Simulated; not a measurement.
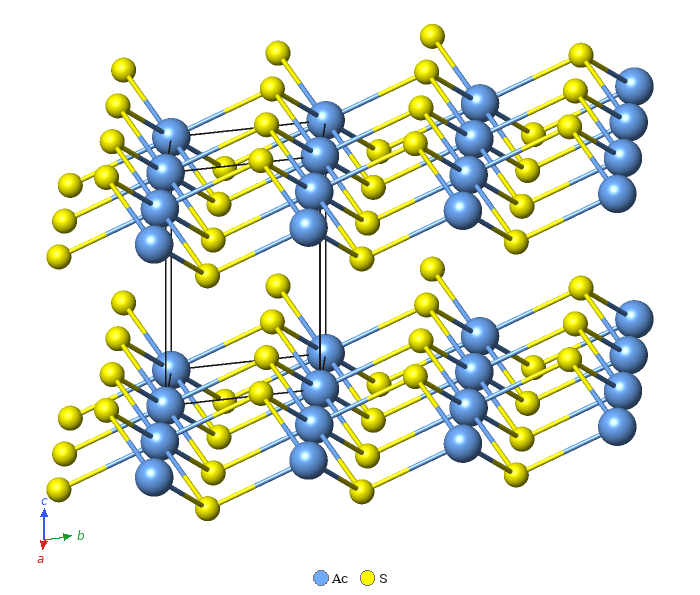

System AcS₂ (space group P-3m1, No. 164); source of the atomic positions: the end point of a relaxation at fixed volume with DFT PBEsol, scalar-relativistic, plane waves, PAW; the starting structure was generated, so it need not be a known form of this composition.

Bonds are taken as Ac–S below 3.3 Å. Atoms with one bond or none are removed and atoms with two bonds are replaced by edges, until no such atom is left.

Question: What kind of net remains, and which atoms are its nodes?

Answer: A binodal (3,6)-connected, two-periodic (layers) net: S is a 3-connected node; Ac is a 6-connected node, in the ratio 2:1.

Question: Does the net have a name?

Answer: It is the kgd net, known from the layers of CdI2 (1T type).

Question: How do the layers lie?

Answer: The layers lie parallel to (001).

Question: Give the point symbol of each node (shortest cycle at each angle).

Answer: S: 4³; Ac: 4⁶·6⁶·8³.

The PBEsol fixed-volume relaxation behind this (3 atoms in its input) took 14 s on 4 threads (processor not recorded). Command: `dft run input.yaml --threads 4 --pin off --max-ram 4096MiB --backend cpu --events-out ev --progress --plain --runs-dir out`. The program was a development build.
